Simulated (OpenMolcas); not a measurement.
## SO: single-point calculation

- system: SO (sulfur oxide), multiplicity 3
- method: CASPT2/ANO-XS-VDZ (OpenMolcas 26.06)

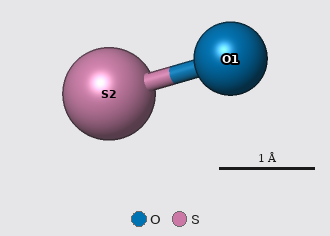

The structure as given in the input (ball-and-stick view, seen at a tilt; atoms are numbered from 1 in the order of the input).

**Input file**
```
>>> EXPORT MOLCAS_PRINT=2

&GATEWAY
 Coord
 2
 bohr
 O      0.00000000     0.00000000     0.00000000
 S      0.00000000     0.00000000     2.79884880
 Basis
 ANO-XS-VDZ
 Group
 NoSym

&SEWARD

&RASSCF
 FileOrb
 $CurrDir/step2.RasOrb
 Spin
 3
 Nactel
 10 0 0
 Inactive
 7
 Ras2
 7
 OrbListing
 Nothing
 OrbAppear
 Compact

&CASPT2
 Imaginary
 0.2
```

Run on 1 thread of Arm Neoverse V2, 128 GiB of memory available, shared host.

Launch command:
```bash
export MOLCAS_MEM=1860
pymolcas step3.input > step3.log
```

**The program's output**
```
--- Start Module: gateway ---

                                              &GATEWAY

                       available to each process: 1.9 GB of memory, 1 thread

++    Symmetry information:
      ---------------------

                    Character Table for C1

                             E
                    a        1  x, y, xy, Rz, z, xz, Ry, yz, Rx, I
--

++    Basis set information:
      ----------------------

      Basis set label: O.ANO-XS...3S2P.

      Electronic valence basis set:
      ------------------
      Associated Effective Charge   8.000000 au
      Associated Actual Charge      8.000000 au
      Nuclear Model: Finite nucleus - Gaussian distribution
        Gaussian exponent, Xi/bohr**(-2):  5.86314E+08

      Shell  nPrim  nBasis  Cartesian Spherical Contaminant
         s       8       3        X
         p       4       2        X

      Basis set label: S.ANO-XS...4S3P.

      Electronic valence basis set:
      ------------------
      Associated Effective Charge  16.000000 au
      Associated Actual Charge     16.000000 au
      Nuclear Model: Finite nucleus - Gaussian distribution
        Gaussian exponent, Xi/bohr**(-2):  4.04080E+08

      Shell  nPrim  nBasis  Cartesian Spherical Contaminant
         s      11       4        X
         p       7       3        X
--

++    Molecular structure info:
      -------------------------

                    ************************************************
                    **** Cartesian Coordinates / bohr, angstrom ****
                    ************************************************

     Center  Label                x              y              z                     x              y              z
        1      O1               0.000000       0.000000       0.000000              0.000000       0.000000       0.000000
        2      S2               0.000000       0.000000       2.798849              0.000000       0.000000       1.481087
--

            Nuclear Potential Energy             45.73308855 au

--- Stop Module: gateway /rc=_RC_ALL_IS_WELL_ ---

--- Start Module: seward ---

                                              &SEWARD

                       available to each process: 1.9 GB of memory, 1 thread

               SEWARD will generate:
                  Multipole Moment integrals up to order  2
                  Kinetic Energy integrals
                  Nuclear Attraction integrals (finite nuclei - Gaussian type)
                  One-Electron Hamiltonian integrals
                  Velocity integrals
                  Orbital angular momentum around (  0.0000   0.0000   1.8656 )
                  Velocity quadrupole around (  0.0000   0.0000   1.8656 )
                  Two-Electron Repulsion integrals

                   Integrals are discarded if absolute value <: 1.00E-14
                   Integral cutoff threshold is set to       <: 1.00E-16

            Nuclear Potential Energy             45.73308855 au

      Basis set specifications :
      Symmetry species         a
      Basis functions           22

--- Stop Module: seward /rc=_RC_ALL_IS_WELL_ ---

--- Start Module: rasscf ---

                                              &RASSCF

                       available to each process: 1.9 GB of memory, 1 thread

      Header of the ONEINT file:
      --------------------------

      OrdInt status: non-squared

      Cartesian coordinates in angstrom:
      -----------------------------------------------------
      No.  Label        X            Y            Z
      -----------------------------------------------------
       1   O1         0.00000000   0.00000000   0.00000000
       2   S2         0.00000000   0.00000000   1.48108700
      -----------------------------------------------------
      Nuclear repulsion energy =   45.73308855

++    Wave function specifications:
      -----------------------------

      Number of closed shell electrons          14
      Number of electrons in active shells      10
      Max number of holes in RAS1 space          0
      Max nr of electrons in RAS3 space          0
      Number of inactive orbitals                7
      Number of active orbitals                  7
      Number of secondary orbitals               8
      Spin quantum number                      1.0
      State symmetry                             1
--

++    Orbital specifications:
      -----------------------

      Symmetry species                           1
                                                 a
      Frozen orbitals                            0
      Inactive orbitals                          7
      Active orbitals                            7
      RAS1 orbitals                              0
      RAS2 orbitals                              7
      RAS3 orbitals                              0
      Secondary orbitals                         8
      Deleted orbitals                           0
      Number of basis functions                 22
--

++    CI expansion specifications:
      ----------------------------

      Number of CSFs                           210
      Number of determinants                   245
      Number of root(s) required                 1
      Root chosen for geometry opt.              1
      CI root used                               1

      highest root included in the CI            1
      max. size of the explicit Hamiltonian    200
--

++    Optimization specifications:
      ----------------------------

      RASSCF algorithm: Conventional
      Maximum number of macro iterations       200
      Maximum number of SX iterations          100
      Threshold for RASSCF energy            1.000E-08
      Threshold for max MO rotation          1.000E-01
      Threshold for max BLB element          1.000E-04
      Level shift parameter                  5.000E-01
      Make Quasi-Newton update
--

      The MO-coefficients are taken from the file:
      step2.RasOrb
      Title: RASSCF average (pseudo-natural) orbitals

      Total molecular charge    0.00

      ************************************************************************************************************************
      *                                            Wave function control section                                             *
      ************************************************************************************************************************

                                         RASSCF iterations: Energy and convergence statistics
                                         ----------------------------------------------------

          iter iter root      energy       change     param      element    value   shift minimum  type update hh:mm:ss
 Nr of preliminary CI iterations:   1
        1   1    5    1  -472.06534621    0.00E+00   6.69E-03    7  14 1  6.91E-05   0.00   0.00    SX    NO    0:00:00
        2   2    5    1  -472.06537656   -3.03E-05*  2.25E-03   11  22 1  3.64E-05   0.00   0.00    SX    NO    0:00:00
        3   1    4    1  -472.06537662   -5.90E-08* -1.20E-03    7  11 1  8.34E-06   0.00   0.00    SX    NO    0:00:00
        4   4    5    1  -472.06537716   -5.42E-07* -9.92E-04    9  19 1 -4.36E-05   0.00   0.00    SX    NO    0:00:00
        5   3    4    1  -472.06537719   -2.58E-08* -1.58E-03    7  22 1 -2.02E-05   0.00   1.79    QN   YES    0:00:00
        6   3    4    1  -472.06537720   -1.32E-08*  6.59E-04    2  14 1 -1.23E-05   0.00   1.22    QN   YES    0:00:00
        7   2    4    1  -472.06537721   -2.17E-09  -3.49E-04    7  14 1  8.75E-06   0.00   1.49    QN   YES    0:00:00
      Convergence after  7 iterations
        8   1    4    1  -472.06537721   -4.47E-10  -3.49E-04    7  14 1  2.73E-06   0.00   1.49    QN   YES    0:00:00

      ************************************************************************************************************************
                                                      Wave function printout:
                       occupation of active orbitals, and spin coupling of open shells (u,d: Spin up or down)
      ************************************************************************************************************************

      Note: transformation to natural orbitals
      has been made, which may change the order of the CSFs.

      printout of CI-coefficients larger than  0.05 for root  1
      energy=    -472.065377
      conf/sym  1111111     Coeff  Weight
             1  2222uu0   0.96918 0.93931
            55  2ud22uu  -0.07005 0.00491
            63  2022uu2  -0.08323 0.00693
            65  ud22u2u  -0.07005 0.00491
           100  2uu22ud  -0.08113 0.00658
           106  u2u2220  -0.15949 0.02544
           119  uu22u2d   0.08113 0.00658

      Natural orbitals and occupation numbers for root  1
      sym 1:   1.960464   1.959141   1.960464   1.997131   1.038997   1.038997   0.044805

      ************************************************************************************************************************
      *                                                    Final results                                                     *
      ************************************************************************************************************************

++    Final optimization conditions:
      ------------------------------

      Average CI energy                            -472.06537721
      RASSCF energy for state  1                   -472.06537721
      Super-CI energy                                -0.00000000
      RASSCF energy change                            0.00000000
      Max change in MO coefficients               3.061E-04
      Max non-diagonal density matrix element    -3.486E-04
      Maximum BLB matrix element                  2.731E-06
      (orbital pair   7,  14 in symmetry   1)
      Norm of electronic gradient            6.570E-06
--

      Final state energy(ies):
      ------------------------

::    RASSCF root number  1 Total energy:   -472.06537721
      Von Neumann Entropy (Root   1) =  1.19213

      Mulliken population analysis for root number:  1
      -----------------------------------------------

++    Molecular charges:
      ------------------

      Mulliken charges per centre
      ---------------------------

                O1      S2
      Total    8.4645 15.5355

      N-E     -0.4645  0.4645

      Total electronic charge=   24.000000

      Total            charge=   -0.000000
--

      Expectation values of various properties for root number:  1
      -----------------------------------------------------------

++    Molecular properties:
      ---------------------

      Charge (e):
                      =   -0.0000
      Dipole Moment (debye):
      Origin of the operator (angstrom)=    0.0000    0.0000    0.9872
                   X= -9.7307E-17               Y=  2.2832E-15               Z=  1.5355E+00           Total=  1.5355E+00
      Quadrupole Moment (debye*angstrom):
      Origin of the operator (angstrom)=    0.0000    0.0000    0.9872
                  XX= -1.7503E+01              XY= -1.3332E-12              XZ= -3.7887E-16              YY= -1.7503E+01
                  YZ= -7.6046E-16              ZZ= -1.9227E+01
      In traceless form (debye*angstrom)
                  XX=  8.6189E-01              XY= -1.9999E-12              XZ= -5.6830E-16              YY=  8.6189E-01
                  YZ= -1.1407E-15              ZZ= -1.7238E+00
--

      Mulliken spin population analysis for root number:  1
      ---------------------------------------------------

++    Molecular charges:
      ------------------

      Mulliken spin population per centre
      ---------------------------

                O1      S2
      Total    0.9097  1.0903

      Total electronic spin=    2.000000
--

      LoProp population analysis for root number:  1
      -----------------------------------------------

++    LoProp analysis:
      ----------------

++    Static properties:
      ------------------

      LoProp Charges per center

                   O1       S2
      Nuclear      8.0000  16.0000
      Electronic  -8.3877 -15.6123

      Total       -0.3877   0.3877
--

      Natural Bond Order analysis for root number:  1

++    Natural Bond Order analysis
      ---------------------------
      Based on LoProp computed density
      -------------------------------------------------------------------------------------
      Atom A       Atom B       Bond Order
        O1           S2             0.738
      -------------------------------------------------------------------------------------
      NBO located      1.476 electrons involved in    1 bonds.
      NBO located      0.999 non-bonded electrons on atom O1
      NBO located      0.977 non-bonded electrons on atom O1
      NBO located      0.993 non-bonded electrons on atom S2
      NBO located      0.997 non-bonded electrons on atom S2
      NBO located      1.000 non-bonded electrons on atom S2
      NBO located      1.000 non-bonded electrons on atom S2
      NBO located      1.000 non-bonded electrons on atom S2
      The remaining    3.582 electrons are to be considered as diffuse
--

--

      Average orbitals are written to the RASORB file
      Natural orbitals for root   1 are written to the RASORB.1 file
      Spin density orbitals for root   1 are written to the SPDORB.1 file

--- Stop Module: rasscf /rc=_RC_ALL_IS_WELL_ ---

--- Start Module: caspt2 ---

                                              &CASPT2

                       available to each process: 1.9 GB of memory, 1 thread

++    Wave function specifications:
      -----------------------------

      Number of closed shell electrons           2
      Number of electrons in active shells      10
      Max number of holes in RAS1 space          0
      Max number of electrons in RAS3 space      0
      Number of inactive orbitals                1
      Number of active orbitals                  7
      Number of secondary orbitals               8
      Spin quantum number                      1.0
      State symmetry                             1
      Number of CSFs                           210
      Number of CASSCF root(s) available         1
      CASPT2 state passed to geometry opt.       1
      A file JOBMIX will be created
      This is a CASSCF or RASSCF reference function
--

++    Orbital specifications:
      -----------------------

      Symmetry species                           1
                                                 a
      Frozen orbitals                            6
      Inactive orbitals                          1
      Active orbitals                            7
      Secondary orbitals                         8
      Deleted orbitals                           0
      Number of basis functions                 22
--

++    CASPT2 specifications:
      ----------------------

      Type of calculation                        SS-CASPT2
      Fock operator                              state-specific
      IPEA shift                                 0.25
      Real shift                                 0.00
      Imaginary shift                            0.20
      The input orbitals will be transformed to quasi-canonical
--

--------------------------------------------------------------------------------
 Estimated memory requirements:
  POLY3 :                   269568
  RHS:                      314996
  SIGMA :                   260976
  PRPCTL:                        0
 Available workspace:    232485327

++ CASPT2 computation for group   1

********************************************************************************
 Multi-State initialization phase begins for group   1
--------------------------------------------------------------------------------
********************************************************************************
 Compute H0 matrices for state    1
--------------------------------------------------------------------------------
--------------------------------------------------------------------------------
 H0 matrices have been computed.

********************************************************************************
  CASPT2 EQUATION SOLUTION
--------------------------------------------------------------------------------

  Total nr of CASPT2 parameters:
   Before reduction:        6035
   After  reduction:        5765

 Variance of |WF0>:       0.3184131331

 The contributions to the second order correlation energy in atomic units.
-----------------------------------------------------------------------------------------------------------------------------
  IT.      VJTU        VJTI        ATVX        AIVX        VJAI        BVAT        BJAT        BJAI        TOTAL       RNORM
-----------------------------------------------------------------------------------------------------------------------------
   1    -0.000409   -0.000411   -0.035456   -0.007630   -0.000322   -0.038857   -0.013288   -0.001388   -0.097760    0.007994
   2    -0.000417   -0.000431   -0.035638   -0.007724   -0.000323   -0.038953   -0.013370   -0.001409   -0.098263    0.001575
   3    -0.000414   -0.000432   -0.035669   -0.007732   -0.000321   -0.038974   -0.013377   -0.001411   -0.098329    0.000392
   4    -0.000414   -0.000433   -0.035664   -0.007729   -0.000320   -0.038970   -0.013373   -0.001411   -0.098314    0.000075
   5    -0.000414   -0.000433   -0.035663   -0.007730   -0.000320   -0.038969   -0.013373   -0.001410   -0.098311    0.000012
   6    -0.000414   -0.000433   -0.035663   -0.007730   -0.000320   -0.038969   -0.013373   -0.001410   -0.098311    0.000002
-----------------------------------------------------------------------------------------------------------------------------

  FINAL CASPT2 RESULT:

      Reference energy:        -472.0653772065
      E2 (Non-variational):      -0.0983115273
      Shift correction:          -0.0005212266
      E2 (Variational):          -0.0988327539
      Total energy:            -472.1642099604
      Residual norm:              0.0000002911
      Reference weight:           0.96745

      Contributions to the CASPT2 correlation energy
      Active & Virtual Only:         -0.0746314625
      One Inactive Excited:          -0.0215161722
      Two Inactive Excited:          -0.0021638926

++ Denominators, etc.
--------------------------------------------------------------------------------------------------------------
 Report on small energy denominators, large coefficients, and large energy contributions.
CASE  SYMM ACTIVE-MIX  NON-ACTIVE INDICES          DENOMINATOR     RHS VALUE       COEFFICIENT     CONTRIBUTION
ATVX     1  Mu1.0007  Se1.020                       1.78301881     -0.07289696      0.04024288     -0.00293358
ATVX     1  Mu1.0006  Se1.021                       1.78301881      0.07289696     -0.04024288     -0.00293358
--

   (Skipping property calculation,
    use PROP keyword to activate)
--

  Total CASPT2 energies:
::    CASPT2 Root  1     Total energy:   -472.16420996

  A NEW JOBIPH FILE NAMED 'JOBMIX' IS PREPARED.
********************************************************************************
--- Stop Module: caspt2 /rc=_RC_ALL_IS_WELL_ ---

.##################.
.# Happy landing! #.
.##################.

    Timing: Wall=1.97 User=1.54 System=0.32
```

**Summary**

- outcome: converged
- total energy: −472.164210 hartree
- CASSCF energy: −472.065377 hartree
- basis functions: 22
- wall time: 2.2 s
- peak memory: 0.37 GiB

These settings are looser than, or depart from, a standard set-up, so the numbers are not reference values for this system. The record of the run, not the program, notes: basis set made for a relativistic Hamiltonian, run without one.
